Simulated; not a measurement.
# TaSiH₄ClF₄: molecular dynamics (part 1 of 3)

The run: molecular dynamics of TaSiH₄ClF₄. Method and program: RKS PBE/def2-SVP.

It belongs to a series of runs on one base structure; here: dynamics from the highest image of the converged band. Figures and captions count atoms from 1; the log counts them from 0 in places.

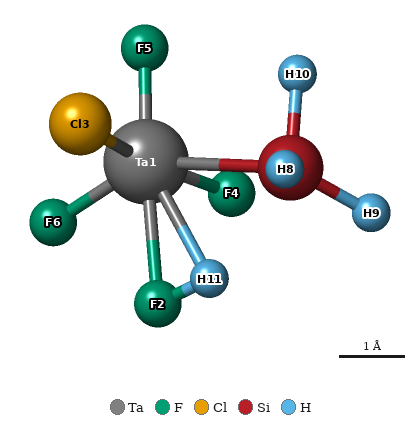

*The structure as given in the input (ball-and-stick view, seen at a tilt; atoms are numbered from 1 in the order of the input). Sticks mark near contacts.*

Input file
```yaml
crystal:
  periodic: [false, false, false]
  atoms:
    - { symbol: Ta, position_ang: [-0.218802, 0.26393, 0.239006] }
    - { symbol: F, position_ang: [1.957542, -0.513749, 0.331911] }
    - { symbol: Cl, position_ang: [-0.551555, -0.329329, 2.47499] }
    - { symbol: F, position_ang: [0.373923, 1.196334, -1.301071] }
    - { symbol: F, position_ang: [-1.930149, 0.992999, 0.071809] }
    - { symbol: F, position_ang: [-0.217967, -1.465174, -0.491968] }
    - { symbol: Si, position_ang: [1.249017, 2.282577, 1.401095] }
    - { symbol: H, position_ang: [1.670723, 2.24246, 2.842492] }
    - { symbol: H, position_ang: [2.224136, 3.082416, 0.578292] }
    - { symbol: H, position_ang: [-0.088152, 2.998573, 1.321419] }
    - { symbol: H, position_ang: [2.082685, 0.387863, 0.742824] }
basis:
  gaussian: { orbitals: def2-SVP }
hamiltonian:
  xc: pbe
md:
  timestep: 0.5
  n_steps: 200
  ensemble: nve
  temperature: 300.0
  initial_velocities: maxwell_boltzmann
  seed: 5026
```

Launched with:
```bash
dft run input.yaml --threads 4 --pin off --max-ram 5120MiB --backend cpu --events-out ev --progress --plain --runs-dir out
```

Log
```
Engine: dft, aarch64-unknown-linux-gnu
Functional definition: PBE
  parameter kappa = 0.804
  parameter beta = 0.06672455060314922
  exchange = pbe_x(kappa = kappa, mu = beta*pi^2/3)
  correlation = pbe_c(beta = beta)
1519 factors; their error is unknown
mean field evaluation 1: about -32850.9840 eV, gradient 6.3e1 eV
mean field evaluation 2: about -32737.2282 eV, gradient 2.7e2 eV
mean field evaluation 4: about -32857.1657 eV, gradient 2.4e1 eV
mean field evaluation 8: about -32858.1794 eV, gradient 3.6e-1 eV
mean field evaluation 16: about -32858.0749 eV, gradient 2.4e-3 eV
mean field -32858.07493170 eV, -1207.5119817367 hartree, gradient 5.0e-5 eV, S^2 0.000000; 0 other end points of the search recorded, 0 dependent functions left out
the calculation of the forces begins
reference -32858.07499846 eV, -1207.5119841901 hartree; 42, 42 occupied and 102, 102 virtual orbitals, 1519 factors
md step     0: t =     0.00 fs  T =   300.0 K  F+E_penalty+E_count = -32858.07493170 eV  E_kin = 0.349002 eV  conserved = -32857.72592970 eV  (32 SCF iters)
these checks for a lower state are left out or cut short: starts, cluster_reference, orbital_swaps, neighbouring_geometries, increment
1519 factors; their error is unknown
mean field -32858.07358975 eV, -1207.5119324211 hartree, gradient 8.9e-6 eV, S^2 0.000000; 0 other end points of the search recorded, 0 dependent functions left out
the calculation of the forces begins
reference -32858.07365650 eV, -1207.5119348740 hartree; 42, 42 occupied and 102, 102 virtual orbitals, 1519 factors
md step     1: t =     0.50 fs  T =   298.9 K  F+E_penalty+E_count = -32858.07358975 eV  E_kin = 0.347665 eV  conserved = -32857.72592515 eV  (33 SCF iters)
[... from here on the SCF iterations and repeated set-up lines of each step are left out, up to the last step ...]
md step     2: t =     1.00 fs  T =   295.5 K  F+E_penalty+E_count = -32858.06962645 eV  E_kin = 0.343726 eV  conserved = -32857.72590005 eV  (33 SCF iters)
md step     3: t =     1.50 fs  T =   290.2 K  F+E_penalty+E_count = -32858.06346506 eV  E_kin = 0.337609 eV  conserved = -32857.72585649 eV  (32 SCF iters)
md step     4: t =     2.00 fs  T =   283.7 K  F+E_penalty+E_count = -32858.05580846 eV  E_kin = 0.330006 eV  conserved = -32857.72580232 eV  (32 SCF iters)
md step     5: t =     2.50 fs  T =   276.6 K  F+E_penalty+E_count = -32858.04752062 eV  E_kin = 0.321773 eV  conserved = -32857.72574761 eV  (33 SCF iters)
md step     6: t =     3.00 fs  T =   269.7 K  F+E_penalty+E_count = -32858.03946920 eV  E_kin = 0.313766 eV  conserved = -32857.72570289 eV  (33 SCF iters)
md step     7: t =     3.50 fs  T =   263.6 K  F+E_penalty+E_count = -32858.03235946 eV  E_kin = 0.306683 eV  conserved = -32857.72567651 eV  (33 SCF iters)
md step     8: t =     4.00 fs  T =   258.7 K  F+E_penalty+E_count = -32858.02660089 eV  E_kin = 0.300927 eV  conserved = -32857.72567377 eV  (33 SCF iters)
md step     9: t =     4.50 fs  T =   254.9 K  F+E_penalty+E_count = -32858.02223522 eV  E_kin = 0.296542 eV  conserved = -32857.72569353 eV  (33 SCF iters)
md step    10: t =     5.00 fs  T =   252.1 K  F+E_penalty+E_count = -32858.01895119 eV  E_kin = 0.293221 eV  conserved = -32857.72572975 eV  (32 SCF iters)
md step    11: t =     5.50 fs  T =   249.6 K  F+E_penalty+E_count = -32858.01617727 eV  E_kin = 0.290404 eV  conserved = -32857.72577283 eV  (33 SCF iters)
md step    12: t =     6.00 fs  T =   247.1 K  F+E_penalty+E_count = -32858.01323126 eV  E_kin = 0.287419 eV  conserved = -32857.72581268 eV  (33 SCF iters)
md step    13: t =     6.50 fs  T =   243.8 K  F+E_penalty+E_count = -32858.00948568 eV  E_kin = 0.283647 eV  conserved = -32857.72583879 eV  (32 SCF iters)
md step    14: t =     7.00 fs  T =   239.5 K  F+E_penalty+E_count = -32858.00451864 eV  E_kin = 0.278673 eV  conserved = -32857.72584583 eV  (32 SCF iters)
md step    15: t =     7.50 fs  T =   234.1 K  F+E_penalty+E_count = -32857.99820538 eV  E_kin = 0.272373 eV  conserved = -32857.72583273 eV  (33 SCF iters)
md step    16: t =     8.00 fs  T =   227.7 K  F+E_penalty+E_count = -32857.99073912 eV  E_kin = 0.264936 eV  conserved = -32857.72580271 eV  (32 SCF iters)
md step    17: t =     8.50 fs  T =   220.8 K  F+E_penalty+E_count = -32857.98257873 eV  E_kin = 0.256816 eV  conserved = -32857.72576294 eV  (32 SCF iters)
md step    18: t =     9.00 fs  T =   213.7 K  F+E_penalty+E_count = -32857.97433990 eV  E_kin = 0.248618 eV  conserved = -32857.72572169 eV  (32 SCF iters)
md step    19: t =     9.50 fs  T =   207.1 K  F+E_penalty+E_count = -32857.96666627 eV  E_kin = 0.240980 eV  conserved = -32857.72568610 eV  (33 SCF iters)
md step    20: t =    10.00 fs  T =   201.5 K  F+E_penalty+E_count = -32857.96011745 eV  E_kin = 0.234457 eV  conserved = -32857.72566064 eV  (33 SCF iters)
md step    21: t =    10.50 fs  T =   197.2 K  F+E_penalty+E_count = -32857.95510001 eV  E_kin = 0.229454 eV  conserved = -32857.72564612 eV  (32 SCF iters)
md step    22: t =    11.00 fs  T =   194.4 K  F+E_penalty+E_count = -32857.95184977 eV  E_kin = 0.226208 eV  conserved = -32857.72564128 eV  (33 SCF iters)
md step    23: t =    11.50 fs  T =   193.2 K  F+E_penalty+E_count = -32857.95044939 eV  E_kin = 0.224805 eV  conserved = -32857.72564419 eV  (33 SCF iters)
md step    24: t =    12.00 fs  T =   193.6 K  F+E_penalty+E_count = -32857.95085774 eV  E_kin = 0.225205 eV  conserved = -32857.72565317 eV  (33 SCF iters)
md step    25: t =    12.50 fs  T =   195.4 K  F+E_penalty+E_count = -32857.95293311 eV  E_kin = 0.227265 eV  conserved = -32857.72566793 eV  (33 SCF iters)
md step    26: t =    13.00 fs  T =   198.4 K  F+E_penalty+E_count = -32857.95644028 eV  E_kin = 0.230752 eV  conserved = -32857.72568869 eV  (33 SCF iters)
md step    27: t =    13.50 fs  T =   202.3 K  F+E_penalty+E_count = -32857.96104942 eV  E_kin = 0.235334 eV  conserved = -32857.72571570 eV  (32 SCF iters)
md step    28: t =    14.00 fs  T =   206.8 K  F+E_penalty+E_count = -32857.96633727 eV  E_kin = 0.240590 eV  conserved = -32857.72574757 eV  (33 SCF iters)
md step    29: t =    14.50 fs  T =   211.5 K  F+E_penalty+E_count = -32857.97180616 eV  E_kin = 0.246025 eV  conserved = -32857.72578143 eV  (33 SCF iters)
md step    30: t =    15.00 fs  T =   215.9 K  F+E_penalty+E_count = -32857.97692703 eV  E_kin = 0.251114 eV  conserved = -32857.72581330 eV  (33 SCF iters)
md step    31: t =    15.50 fs  T =   219.5 K  F+E_penalty+E_count = -32857.98120517 eV  E_kin = 0.255368 eV  conserved = -32857.72583739 eV  (33 SCF iters)
md step    32: t =    16.00 fs  T =   222.1 K  F+E_penalty+E_count = -32857.98426580 eV  E_kin = 0.258417 eV  conserved = -32857.72584929 eV  (33 SCF iters)
md step    33: t =    16.50 fs  T =   223.6 K  F+E_penalty+E_count = -32857.98593568 eV  E_kin = 0.260091 eV  conserved = -32857.72584501 eV  (33 SCF iters)
md step    34: t =    17.00 fs  T =   223.9 K  F+E_penalty+E_count = -32857.98630490 eV  E_kin = 0.260483 eV  conserved = -32857.72582227 eV  (34 SCF iters)
md step    35: t =    17.50 fs  T =   223.5 K  F+E_penalty+E_count = -32857.98574546 eV  E_kin = 0.259961 eV  conserved = -32857.72578476 eV  (33 SCF iters)
md step    36: t =    18.00 fs  T =   222.7 K  F+E_penalty+E_count = -32857.98485750 eV  E_kin = 0.259117 eV  conserved = -32857.72574028 eV  (34 SCF iters)
md step    37: t =    18.50 fs  T =   222.3 K  F+E_penalty+E_count = -32857.98434533 eV  E_kin = 0.258645 eV  conserved = -32857.72570024 eV  (34 SCF iters)
md step    38: t =    19.00 fs  T =   222.8 K  F+E_penalty+E_count = -32857.98483863 eV  E_kin = 0.259162 eV  conserved = -32857.72567674 eV  (34 SCF iters)
md step    39: t =    19.50 fs  T =   224.4 K  F+E_penalty+E_count = -32857.98670525 eV  E_kin = 0.261027 eV  conserved = -32857.72567828 eV  (33 SCF iters)
md step    40: t =    20.00 fs  T =   227.1 K  F+E_penalty+E_count = -32857.98991884 eV  E_kin = 0.264212 eV  conserved = -32857.72570656 eV  (34 SCF iters)
md step    41: t =    20.50 fs  T =   230.6 K  F+E_penalty+E_count = -32857.99403369 eV  E_kin = 0.268279 eV  conserved = -32857.72575511 eV  (34 SCF iters)
md step    42: t =    21.00 fs  T =   234.2 K  F+E_penalty+E_count = -32857.99828465 eV  E_kin = 0.272473 eV  conserved = -32857.72581141 eV  (33 SCF iters)
md step    43: t =    21.50 fs  T =   237.2 K  F+E_penalty+E_count = -32858.00178065 eV  E_kin = 0.275919 eV  conserved = -32857.72586126 eV  (34 SCF iters)
md step    44: t =    22.00 fs  T =   238.8 K  F+E_penalty+E_count = -32858.00372608 eV  E_kin = 0.277833 eV  conserved = -32857.72589338 eV  (34 SCF iters)
md step    45: t =    22.50 fs  T =   238.7 K  F+E_penalty+E_count = -32858.00359970 eV  E_kin = 0.277697 eV  conserved = -32857.72590232 eV  (34 SCF iters)
md step    46: t =    23.00 fs  T =   236.7 K  F+E_penalty+E_count = -32858.00124456 eV  E_kin = 0.275356 eV  conserved = -32857.72588837 eV  (34 SCF iters)
md step    47: t =    23.50 fs  T =   233.0 K  F+E_penalty+E_count = -32857.99686212 eV  E_kin = 0.271005 eV  conserved = -32857.72585738 eV  (34 SCF iters)
md step    48: t =    24.00 fs  T =   227.9 K  F+E_penalty+E_count = -32857.99092686 eV  E_kin = 0.265109 eV  conserved = -32857.72581748 eV  (34 SCF iters)
md step    49: t =    24.50 fs  T =   222.0 K  F+E_penalty+E_count = -32857.98406029 eV  E_kin = 0.258284 eV  conserved = -32857.72577676 eV  (34 SCF iters)
md step    50: t =    25.00 fs  T =   215.9 K  F+E_penalty+E_count = -32857.97690074 eV  E_kin = 0.251159 eV  conserved = -32857.72574162 eV  (34 SCF iters)
md step    51: t =    25.50 fs  T =   210.0 K  F+E_penalty+E_count = -32857.96999851 eV  E_kin = 0.244282 eV  conserved = -32857.72571637 eV  (33 SCF iters)
md step    52: t =    26.00 fs  T =   204.6 K  F+E_penalty+E_count = -32857.96375260 eV  E_kin = 0.238051 eV  conserved = -32857.72570192 eV  (34 SCF iters)
md step    53: t =    26.50 fs  T =   200.0 K  F+E_penalty+E_count = -32857.95839806 eV  E_kin = 0.232702 eV  conserved = -32857.72569595 eV  (34 SCF iters)
md step    54: t =    27.00 fs  T =   196.3 K  F+E_penalty+E_count = -32857.95403761 eV  E_kin = 0.228343 eV  conserved = -32857.72569491 eV  (34 SCF iters)
md step    55: t =    27.50 fs  T =   193.4 K  F+E_penalty+E_count = -32857.95069601 eV  E_kin = 0.225001 eV  conserved = -32857.72569545 eV  (34 SCF iters)
md step    56: t =    28.00 fs  T =   191.4 K  F+E_penalty+E_count = -32857.94836967 eV  E_kin = 0.222673 eV  conserved = -32857.72569653 eV  (34 SCF iters)
md step    57: t =    28.50 fs  T =   190.3 K  F+E_penalty+E_count = -32857.94704130 eV  E_kin = 0.221341 eV  conserved = -32857.72570016 eV  (34 SCF iters)
md step    58: t =    29.00 fs  T =   189.9 K  F+E_penalty+E_count = -32857.94664743 eV  E_kin = 0.220937 eV  conserved = -32857.72571062 eV  (34 SCF iters)
md step    59: t =    29.50 fs  T =   190.2 K  F+E_penalty+E_count = -32857.94701435 eV  E_kin = 0.221283 eV  conserved = -32857.72573144 eV  (33 SCF iters)
md step    60: t =    30.00 fs  T =   190.9 K  F+E_penalty+E_count = -32857.94780802 eV  E_kin = 0.222046 eV  conserved = -32857.72576228 eV  (34 SCF iters)
md step    61: t =    30.50 fs  T =   191.5 K  F+E_penalty+E_count = -32857.94854641 eV  E_kin = 0.222750 eV  conserved = -32857.72579612 eV  (34 SCF iters)
md step    62: t =    31.00 fs  T =   191.6 K  F+E_penalty+E_count = -32857.94870178 eV  E_kin = 0.222879 eV  conserved = -32857.72582275 eV  (33 SCF iters)
md step    63: t =    31.50 fs  T =   190.9 K  F+E_penalty+E_count = -32857.94786222 eV  E_kin = 0.222030 eV  conserved = -32857.72583227 eV  (34 SCF iters)
md step    64: t =    32.00 fs  T =   189.2 K  F+E_penalty+E_count = -32857.94588995 eV  E_kin = 0.220073 eV  conserved = -32857.72581734 eV  (33 SCF iters)
md step    65: t =    32.50 fs  T =   186.7 K  F+E_penalty+E_count = -32857.94301609 eV  E_kin = 0.217235 eV  conserved = -32857.72578072 eV  (34 SCF iters)
md step    66: t =    33.00 fs  T =   184.0 K  F+E_penalty+E_count = -32857.93981340 eV  E_kin = 0.214083 eV  conserved = -32857.72573005 eV  (34 SCF iters)
md step    67: t =    33.50 fs  T =   181.7 K  F+E_penalty+E_count = -32857.93706797 eV  E_kin = 0.211389 eV  conserved = -32857.72567921 eV  (34 SCF iters)
md step    68: t =    34.00 fs  T =   180.5 K  F+E_penalty+E_count = -32857.93557300 eV  E_kin = 0.209932 eV  conserved = -32857.72564145 eV  (34 SCF iters)
md step    69: t =    34.50 fs  T =   180.8 K  F+E_penalty+E_count = -32857.93591616 eV  E_kin = 0.210289 eV  conserved = -32857.72562737 eV  (34 SCF iters)
md step    70: t =    35.00 fs  T =   182.8 K  F+E_penalty+E_count = -32857.93831479 eV  E_kin = 0.212673 eV  conserved = -32857.72564139 eV  (34 SCF iters)
md step    71: t =    35.50 fs  T =   186.4 K  F+E_penalty+E_count = -32857.94254947 eV  E_kin = 0.216869 eV  conserved = -32857.72568002 eV  (34 SCF iters)
md step    72: t =    36.00 fs  T =   191.1 K  F+E_penalty+E_count = -32857.94801830 eV  E_kin = 0.222285 eV  conserved = -32857.72573302 eV  (34 SCF iters)
md step    73: t =    36.50 fs  T =   196.1 K  F+E_penalty+E_count = -32857.95389792 eV  E_kin = 0.228112 eV  conserved = -32857.72578629 eV  (34 SCF iters)
md step    74: t =    37.00 fs  T =   200.7 K  F+E_penalty+E_count = -32857.95936322 eV  E_kin = 0.233537 eV  conserved = -32857.72582652 eV  (34 SCF iters)
md step    75: t =    37.50 fs  T =   204.5 K  F+E_penalty+E_count = -32857.96379168 eV  E_kin = 0.237946 eV  conserved = -32857.72584615 eV  (34 SCF iters)
md step    76: t =    38.00 fs  T =   207.2 K  F+E_penalty+E_count = -32857.96687842 eV  E_kin = 0.241032 eV  conserved = -32857.72584676 eV  (33 SCF iters)
md step    77: t =    38.50 fs  T =   208.7 K  F+E_penalty+E_count = -32857.96861820 eV  E_kin = 0.242783 eV  conserved = -32857.72583499 eV  (34 SCF iters)
md step    78: t =    39.00 fs  T =   209.2 K  F+E_penalty+E_count = -32857.96918803 eV  E_kin = 0.243366 eV  conserved = -32857.72582242 eV  (34 SCF iters)
md step    79: t =    39.50 fs  T =   208.9 K  F+E_penalty+E_count = -32857.96879105 eV  E_kin = 0.242976 eV  conserved = -32857.72581505 eV  (34 SCF iters)
md step    80: t =    40.00 fs  T =   207.8 K  F+E_penalty+E_count = -32857.96756727 eV  E_kin = 0.241757 eV  conserved = -32857.72581020 eV  (33 SCF iters)
md step    81: t =    40.50 fs  T =   206.1 K  F+E_penalty+E_count = -32857.96561521 eV  E_kin = 0.239812 eV  conserved = -32857.72580279 eV  (34 SCF iters)
md step    82: t =    41.00 fs  T =   204.0 K  F+E_penalty+E_count = -32857.96308221 eV  E_kin = 0.237296 eV  conserved = -32857.72578627 eV  (34 SCF iters)
md step    83: t =    41.50 fs  T =   201.6 K  F+E_penalty+E_count = -32857.96025949 eV  E_kin = 0.234501 eV  conserved = -32857.72575895 eV  (33 SCF iters)
md step    84: t =    42.00 fs  T =   199.3 K  F+E_penalty+E_count = -32857.95760282 eV  E_kin = 0.231877 eV  conserved = -32857.72572572 eV  (33 SCF iters)
md step    85: t =    42.50 fs  T =   197.7 K  F+E_penalty+E_count = -32857.95565553 eV  E_kin = 0.229960 eV  conserved = -32857.72569584 eV  (33 SCF iters)
md step    86: t =    43.00 fs  T =   197.0 K  F+E_penalty+E_count = -32857.95490262 eV  E_kin = 0.229223 eV  conserved = -32857.72567920 eV  (34 SCF iters)
md step    87: t =    43.50 fs  T =   197.6 K  F+E_penalty+E_count = -32857.95561305 eV  E_kin = 0.229930 eV  conserved = -32857.72568311 eV  (34 SCF iters)
md step    88: t =    44.00 fs  T =   199.4 K  F+E_penalty+E_count = -32857.95772611 eV  E_kin = 0.232017 eV  conserved = -32857.72570919 eV  (34 SCF iters)
md step    89: t =    44.50 fs  T =   202.1 K  F+E_penalty+E_count = -32857.96082453 eV  E_kin = 0.235072 eV  conserved = -32857.72575298 eV  (34 SCF iters)
```

The PBE/def2-SVP dynamics run behind this (11 atoms in its input) took 6.6 min of wall time on 4 threads of Arm Neoverse V2, with a peak memory of 0.22 GiB. The host was shared, so the time is rough. The program was a development build.
